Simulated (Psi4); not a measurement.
## BH3: excited-state calculation

- system: BH3, SMILES B
- method: TDHF/pcseg-4, RHF (Psi4 1.11)

The geometry comes from this level: PBE0-D4/def2-TZVP.

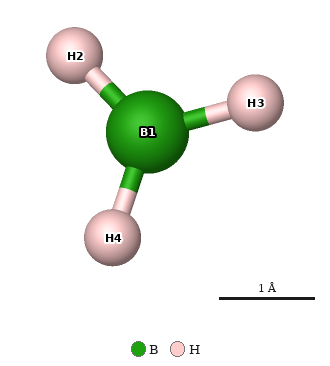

Figure 1. The structure (ball-and-stick view, seen at a tilt; atoms are numbered from 1 in the order of the input).

The input (calc.dat):
```python
memory 1.6 GB

molecule mol {
  B      0.02626719    -0.02853486    -0.00963760
  H      1.85608900     0.72130846     1.07487622
  H     -0.52194236    -2.21438107     0.08125822
  H     -1.25553404     1.40765699    -1.18466931
  units bohr
  symmetry c1
}

set {
  basis    pcseg-4
  puream   true
  scf_type df
  save_jk  true
}

from psi4.driver.procrouting.response.scf_response import tdscf_excitations
e, wfn = energy('hf', return_wfn=True)
states = tdscf_excitations(wfn, states=4, tda=False)
```

Run on 1 thread of Intel Xeon @ 2.60GHz (Ice Lake), 24 GiB of memory available, shared host.

Command:
```bash
psi4 -i calc.dat -o calc.out -n 1
```

The program's output:
```
Psi4 1.11 release

   => Loading Basis Set <=

    Name: PCSEG-4
    Role: ORBITAL
    Keyword: BASIS

         ---------------------------------------------------------
                                   SCF
                              RHF Reference
                        1 Threads,   1525 MiB Core
         ---------------------------------------------------------

  ==> Geometry <==

    Molecular point group: c1
    Full point group: C1

    Geometry (in Bohr), charge = 0, multiplicity = 1:

       Center              X                  Y                   Z               Mass
    ------------   -----------------  -----------------  -----------------  -----------------
         B            0.000013571701    -0.000013570983    -0.000027142683    11.009305360000
         H            1.829835381701     0.749829749017     1.084486677317     1.007825032230
         H           -0.548195978299    -2.185859780983     0.090868677317     1.007825032230
         H           -1.281787658299     1.436178279017    -1.175058852683     1.007825032230

  Running in c1 symmetry.

  Rotational constants: A =      7.82926  B =      7.82820  C =      3.91436 [cm^-1]
  Rotational constants: A = 234715.19309  B = 234683.61629  C = 117349.70261 [MHz]
  Nuclear repulsion =    7.418838237178044

  Charge       = 0
  Multiplicity = 1
  Electrons    = 8
  Nalpha       = 4
  Nbeta        = 4

  ==> Algorithm <==

  SCF Algorithm Type is DF.
  DIIS enabled.
  MOM disabled.
  Fractional occupation disabled.
  Guess Type is SAD.
  Energy threshold   = 1.00e-06
  Density threshold  = 1.00e-06
  Integral threshold = 1.00e-12

  ==> Primary Basis <==

  Basis Set: PCSEG-4
    Blend: PCSEG-4
    Number of shells: 74
    Number of basis functions: 284
    Number of Cartesian functions: 366
    Spherical Harmonics?: true
    Max angular momentum: 5

   => Loading Basis Set <=

    Name: (PCSEG-4 AUX)
    Role: JKFIT
    Keyword: DF_BASIS_SCF

  ==> Integral Setup <==

  DFHelper Memory: AOs need 0.260 GiB; user supplied 1.118 GiB.
  SCF_SUBTYPE=INCORE selected. In-core MEM_DF algorithm will be used.
  Using in-core AOs.

  ==> MemDFJK: Density-Fitted J/K Matrices <==

    J tasked:                   Yes
    K tasked:                   Yes
    wK tasked:                   No
    Memory [MiB]:              1144
    Algorithm:                 Core
    Schwarz Cutoff:           1E-12
    Mask sparsity (%):       1.0762
    Fitting Condition:        1E-10

   => Auxiliary Basis Set <=

  Basis Set: (PCSEG-4 AUX)
    Blend: CC-PV5Z-JKFIT
    Number of shells: 83
    Number of basis functions: 395
    Number of Cartesian functions: 570
    Spherical Harmonics?: true
    Max angular momentum: 6

  Minimum eigenvalue in the overlap matrix is 2.7355124583E-05.
  Reciprocal condition number of the overlap matrix is 2.8331738454E-06.
    Using symmetric orthogonalization.

  ==> Pre-Iterations <==

  SCF Guess: Superposition of Atomic Densities via on-the-fly atomic UHF (no occupation information).

   -------------------------
    Irrep   Nso     Nmo
   -------------------------
     A        284     284
   -------------------------
    Total     284     284
   -------------------------

  ==> Iterations <==

                           Total Energy        Delta E     RMS |[F,P]|

   @DF-RHF iter SAD:   -25.64693766908178   -2.56469e+01   0.00000e+00
   @DF-RHF iter   1:   -26.39308648139524   -7.46149e-01   3.57936e-04 ADIIS/DIIS
   @DF-RHF iter   2:   -26.40159349128430   -8.50701e-03   8.13147e-05 DIIS
   @DF-RHF iter   3:   -26.40225964368917   -6.66152e-04   2.05842e-05 DIIS
   @DF-RHF iter   4:   -26.40231128332825   -5.16396e-05   2.99668e-06 DIIS
   @DF-RHF iter   5:   -26.40231235965102   -1.07632e-06   3.04461e-07 DIIS
   @DF-RHF iter   6:   -26.40231237120923   -1.15582e-08   2.20632e-08 DIIS
  Energy and wave function converged.

  ==> Post-Iterations <==

    Orbital Energies [Eh]
    ---------------------

    Doubly Occupied:

       1A     -7.612953     2A     -0.703634     3A     -0.498018
       4A     -0.498008

    Virtual:

       5A      0.032741     6A      0.053072     7A      0.053072
       8A      0.059971     9A      0.097546    10A      0.126518
      11A      0.126521    12A      0.166785    13A      0.175154
      14A      0.175155    15A      0.193546    16A      0.193548
      17A      0.234102    18A      0.272835    19A      0.272837
      20A      0.294991    21A      0.328141    22A      0.341367
      23A      0.341370    24A      0.463234    25A      0.463236
      26A      0.476474    27A      0.477084    28A      0.487738
      29A      0.487743    30A      0.498070    31A      0.578603
      32A      0.578609    33A      0.609454    34A      0.612644
      35A      0.612645    36A      0.681936    37A      0.681944
      38A      0.736586    39A      0.736597    40A      0.754452
      41A      0.761772    42A      0.873796    43A      0.873807
      44A      0.972699    45A      1.125220    46A      1.125255
      47A      1.138000    48A      1.185890    49A      1.193412
      50A      1.225808    51A      1.225826    52A      1.230956
      53A      1.230963    54A      1.234447    55A      1.281892
      56A      1.281893    57A      1.328098    58A      1.328103
      59A      1.331522    60A      1.403523    61A      1.403529
      62A      1.427605    63A      1.472207    64A      1.472214
      65A      1.552647    66A      1.569676    67A      1.631711
      68A      1.675611    69A      1.675629    70A      1.735028
      71A      1.735051    72A      1.742500    73A      1.742530
      74A      1.832582    75A      2.133261    76A      2.133278
      77A      2.159018    78A      2.220679    79A      2.220705
      80A      2.306135    81A      2.316347    82A      2.316370
      83A      2.459558    84A      2.596233    85A      2.596250
      86A      2.678400    87A      2.954295    88A      2.954312
      89A      3.002886    90A      3.057752    91A      3.057762
      92A      3.069439    93A      3.184886    94A      3.184890
      95A      3.213603    96A      3.232676    97A      3.264680
      98A      3.264695    99A      3.325245   100A      3.535925
     101A      3.559308   102A      3.560176   103A      3.560187
     104A      3.642664   105A      3.642696   106A      3.664632
     107A      3.731661   108A      3.731703   109A      3.806080
     110A      3.821954   111A      3.821972   112A      3.853563
     113A      3.853586   114A      4.026698   115A      4.026777
     116A      4.039159   117A      4.042895   118A      4.042930
     119A      4.057547   120A      4.079561   121A      4.129586
     122A      4.129589   123A      4.157951   124A      4.157989
     125A      4.289816   126A      4.363382   127A      4.363428
     128A      4.487869   129A      4.628013   130A      4.694652
     131A      4.694695   132A      4.718937   133A      4.718971
     134A      4.815737   135A      4.815818   136A      4.850583
     137A      4.865248   138A      4.956368   139A      5.149535
     140A      5.149679   141A      5.172119   142A      5.270711
     143A      5.270768   144A      5.694874   145A      5.951922
     146A      5.951969   147A      5.985997   148A      6.114135
     149A      6.114196   150A      6.209425   151A      6.344121
     152A      6.344205   153A      6.813795   154A      7.708004
     155A      7.708067   156A      7.867788   157A      8.124642
     158A      8.124662   159A      8.563784   160A      8.563858
     161A      8.650181   162A      8.680748   163A      8.831620
     164A      8.831656   165A      8.900195   166A      8.906886
     167A      8.906919   168A      9.000325   169A      9.000400
     170A      9.075813   171A      9.078516   172A      9.232476
     173A      9.232515   174A      9.264485   175A      9.264522
     176A      9.361617   177A      9.479640   178A      9.491171
     179A      9.491203   180A      9.771309   181A      9.818222
     182A      9.818303   183A      9.919796   184A      9.974817
     185A      9.974840   186A     10.135316   187A     10.135339
     188A     10.161660   189A     10.270715   190A     10.270745
     191A     10.312429   192A     10.352326   193A     10.352374
     194A     10.370396   195A     10.407763   196A     10.407784
     197A     10.517082   198A     10.540797   199A     11.133267
     200A     11.133297   201A     11.166287   202A     11.166321
     203A     11.372599   204A     11.398022   205A     11.398181
     206A     11.669067   207A     12.019494   208A     12.019636
     209A     12.191865   210A     12.671932   211A     12.672150
     212A     12.839423   213A     12.839467   214A     12.891461
     215A     12.891475   216A     12.893960   217A     13.010460
     218A     13.161504   219A     13.164666   220A     13.410689
     221A     13.410838   222A     13.454286   223A     13.454342
     224A     13.623403   225A     14.045097   226A     14.455664
     227A     14.725523   228A     14.725687   229A     14.757973
     230A     14.758171   231A     15.598823   232A     15.599018
     233A     15.866860   234A     17.253890   235A     17.259958
     236A     17.259965   237A     17.261437   238A     17.261439
     239A     17.268637   240A     17.375993   241A     17.376027
     242A     17.464768   243A     17.464842   244A     17.491417
     245A     17.492863   246A     17.827429   247A     17.903325
     248A     17.903389   249A     18.199899   250A     18.309888
     251A     18.432993   252A     18.433113   253A     18.519633
     254A     18.519842   255A     18.521763   256A     19.402478
     257A     19.873381   258A     19.873562   259A     20.379973
     260A     20.380450   261A     21.484458   262A     21.484508
     263A     21.664815   264A     22.501807   265A     22.501940
     266A     23.854099   267A     23.924230   268A     23.924253
     269A     23.935721   270A     24.148320   271A     24.148335
     272A     24.456872   273A     25.051087   274A     25.051250
     275A     27.719858   276A     91.706706   277A     91.730496
     278A     91.730516   279A     91.746150   280A     91.862919
     281A     91.862938   282A     92.301370   283A     92.455489
     284A     92.455585

    Final Occupation by Irrep:
              A
    DOCC [     4 ]
    NA   [     4 ]
    NB   [     4 ]

  @DF-RHF Final Energy:   -26.40231237120923

   => Energetics <=

    Nuclear Repulsion Energy =              7.4188382371780444
    One-Electron Energy =                 -49.0170759076600717
    Two-Electron Energy =                  15.1959252992727958
    Total Energy =                        -26.4023123712092342

Computation Completed

Properties will be evaluated at   0.000000,   0.000000,   0.000000 [a0]

Properties computed using the SCF density matrix

 Multipole Moments:

 ------------------------------------------------------------------------------------
     Multipole            Electronic (a.u.)      Nuclear  (a.u.)        Total (a.u.)
 ------------------------------------------------------------------------------------

 L = 1.  Multiply by 2.5417464519 to convert [e a0] to [Debye]
 Dipole X            :          0.0001065           -0.0000804            0.0000261
 Dipole Y            :         -0.0000945            0.0000804           -0.0000141
 Dipole Z            :         -0.0002296            0.0001608           -0.0000688
 Magnitude           :                                                    0.0000749

 ------------------------------------------------------------------------------------

	total time  =          3 seconds =       0.05 minutes

******************************************************************************************
**********                               WARNING                                **********
**********       The names of excited state variables changed between 1.5       **********
**********     and 1.6. For a quick solution, remove the symmetry specifier     **********
**********   from the variable name. For full details, see 'Notes on Psivars'   **********
**********                        in the documentation.                         **********
******************************************************************************************

         ---------------------------------------------------------
                         TDSCF excitation energies
         ---------------------------------------------------------

  ==> Options <==

     Residual threshold  : 1.0000e-04
     Initial guess       : denominators
     Reference           : RHF
     Solver type         : RPA (Hamiltonian)

  ==> Requested Excitations <==

      4 singlet states with A symmetry

  ==> Seeking the lowest 4 singlet states with A symmetry

                        Generalized Hamiltonian Solver

  ==> Options <==

    Max number of iterations        = 60
    Eigenvector tolerance           = 1.0000e-04
    Max number of expansion vectors = 800

  => Iterations <=
                              Max[D[value]]     Max[|R|]   # vectors
  HamiltonianSolver iter   1:   3.97451e-01  1.83773e-01     16
  HamiltonianSolver iter   2:   2.34513e-02  4.50134e-02     24
  HamiltonianSolver iter   3:   8.29600e-04  1.14567e-02     32
  HamiltonianSolver iter   4:   3.21766e-05  4.19625e-03     40
  HamiltonianSolver iter   5:   3.84682e-06  1.34749e-03     48
  HamiltonianSolver iter   6:   2.77136e-07  3.54421e-04     56
  HamiltonianSolver iter   7:   1.45514e-08  6.87993e-05     60      Converged

******************************************************************************************
**********                               WARNING                                **********
**********  Length-gauge rotatory strengths are **NOT** gauge-origin invariant  **********
******************************************************************************************

                                    Excitation Energy         Total Energy        Oscillator Strength             Rotatory Strength
     #   Sym: GS->ES (Trans)        au              eV              au          au (length)    au (velocity)    au (length)    au (velocity)
    ---- -------------------- --------------- --------------- --------------- --------------- --------------- --------------- ---------------
     1        A->A (1 A)       0.24211         6.58823        -26.16020        0.0000          0.0000         -0.0000         -0.0000
     2        A->A (1 A)       0.24212         6.58852        -26.16019        0.0000          0.0000          0.0000          0.0000
     3        A->A (1 A)       0.38106         10.36915       -26.02125        0.1707          0.1710         -0.0000         -0.0000
     4        A->A (1 A)       0.38107         10.36938       -26.02124        0.1707          0.1710          0.0000          0.0000

Contributing excitations and de-excitations
Only contributions with abs(coeff) > 1.00e-01 will be printed:

Excited State    1 (1 A):   0.24211 au   188.19 nm f = 0.0000
  Sums of squares: Xssq =  1.001361e+00; Yssq =  1.361482e-03; Xssq - Yssq =  1.000000e+00
      4a  ->   5a     0.724203 (52.447%)
      4a  ->   9a     0.627546 (39.381%)
      4a  ->  20a     0.245975 ( 6.050%)

Excited State    2 (1 A):   0.24212 au   188.18 nm f = 0.0000
  Sums of squares: Xssq =  1.001361e+00; Yssq =  1.361396e-03; Xssq - Yssq =  1.000000e+00
      3a  ->   5a     0.724203 (52.447%)
      3a  ->   9a     0.627545 (39.381%)
      3a  ->  20a     0.245974 ( 6.050%)

Excited State    3 (1 A):   0.38106 au   119.57 nm f = 0.1707
  Sums of squares: Xssq =  1.000218e+00; Yssq =  2.183499e-04; Xssq - Yssq =  1.000000e+00
      3a  ->   7a    -0.203167 ( 4.128%)
      3a  ->  10a    -0.125778 ( 1.582%)
      4a  ->   6a    -0.203303 ( 4.133%)
      4a  ->   8a    -0.878437 (77.165%)
      4a  ->  11a     0.125794 ( 1.582%)
      4a  ->  17a    -0.206475 ( 4.263%)
      4a  ->  21a    -0.145528 ( 2.118%)

Excited State    4 (1 A):   0.38107 au   119.57 nm f = 0.1707
  Sums of squares: Xssq =  1.000218e+00; Yssq =  2.183496e-04; Xssq - Yssq =  1.000000e+00
      3a  ->   6a    -0.203241 ( 4.131%)
      3a  ->   8a     0.878403 (77.159%)
      3a  ->  11a     0.125815 ( 1.583%)
      3a  ->  17a     0.206468 ( 4.263%)
      3a  ->  21a     0.145552 ( 2.119%)
      4a  ->   7a     0.203290 ( 4.133%)
      4a  ->  10a     0.125820 ( 1.583%)

******************************************************************************************
**********                               WARNING                                **********
**********       The names of excited state variables changed between 1.5       **********
**********     and 1.6. For a quick solution, remove the symmetry specifier     **********
**********   from the variable name. For full details, see 'Notes on Psivars'   **********
**********                        in the documentation.                         **********
******************************************************************************************

    Psi4 run time: 0:00:09.76
```

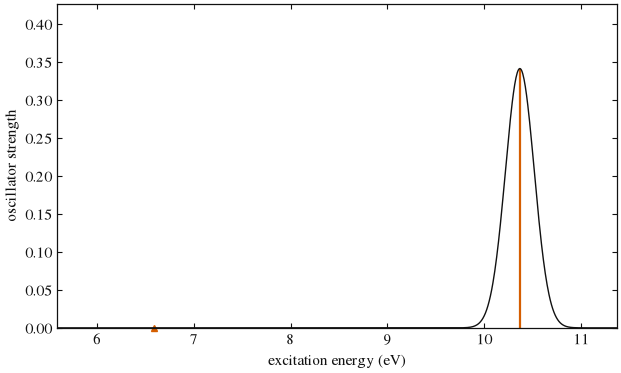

Figure 2. Computed excitations as sticks (degenerate states added up, dark ones marked on the axis), with a Gaussian envelope of 0.35 eV full width at half maximum, scaled to the tallest. Of the 4 states the lowest lies at 6.59 eV (f = 0.000); the strongest line is at 10.37 eV, or 120 nm (f = 0.341, summed over 2 states that lie within 0.004 eV).

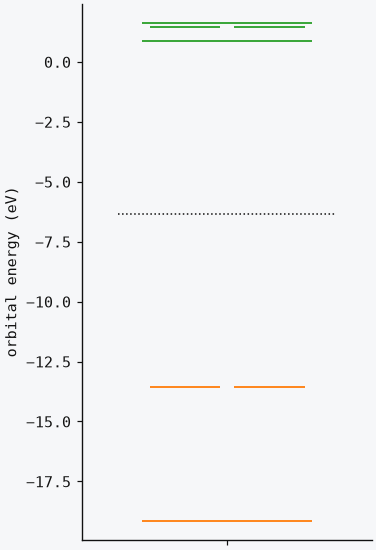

Figure 3. Orbital energies near the frontier; the dotted line parts filled from empty levels, and levels within 0.02 eV of each other stand side by side. Highest filled −13.55 eV, lowest empty 0.89 eV, 14.44 eV apart.

Results in brief:

```json
{"quantity": "outcome", "value": "converged"}
{"quantity": "total energy", "value": "−26.402312 hartree"}
{"quantity": "basis functions", "value": "284"}
{"quantity": "HOMO", "value": "−13.55 eV"}
{"quantity": "LUMO", "value": "0.89 eV"}
{"quantity": "dipole moment", "value": "0.00 D"}
{"quantity": "lowest excitation", "value": "6.59 eV"}
{"quantity": "wall time", "value": "11 s"}
{"quantity": "peak memory", "value": "0.58 GiB"}
```
